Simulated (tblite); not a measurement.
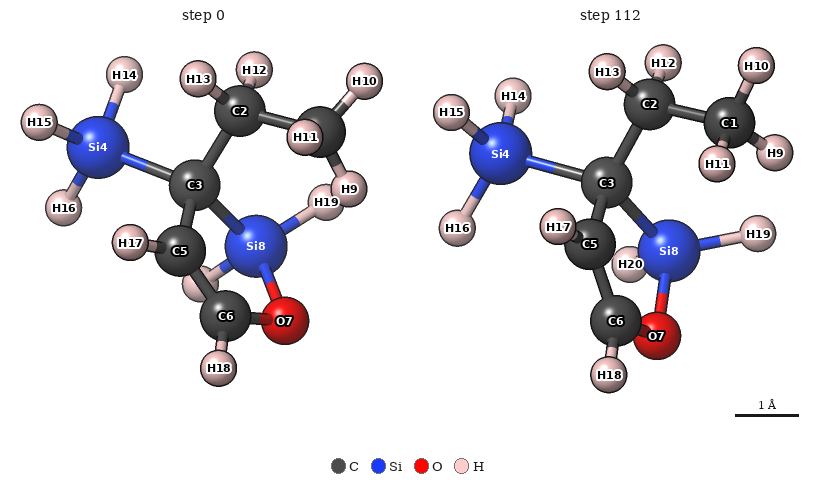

The structure of C₅H₁₂OSi₂ before (left) and after (right) a relaxation, at one scale.

The picture is a ball-and-stick view, seen at a tilt.

The calculation used tblite, GFN2-xTB geometry optimisation, gas phase. 

Describe what moved and what it gained.

Answer. After 112 geometry steps the energy has fallen by 0.797 eV. The largest move after the best rigid fit is that of H19, 0.76 Å. By element the largest moves are H 0.76 Å, O 0.70 Å, C 0.31 Å, Si 0.14 Å. Some distances before and after: O7–Si8 1.759 → 1.648 Å, C3–Si8 1.866 → 1.921 Å, C5–H17 1.124 → 1.077 Å, C2–C3 1.487 → 1.533 Å. Bond angles that change, for instance: Si4–C3–C5 114.2° → 106.3°, C6–O7–Si8 105.2° → 112.1°, C5–C6–H18 122.2° → 127.9°. Among other motions, torsion angles change about C1–C2 by about 35°, C3–Si8 by about 30°, O7–Si8 by about 30°.

The GFN2-xTB geometry optimisation behind this (20 atoms in its input) took 1.8 s on one thread of Arm Neoverse N1, with a peak memory of 0.18 GiB. The host was shared with other jobs, which can slow a run.
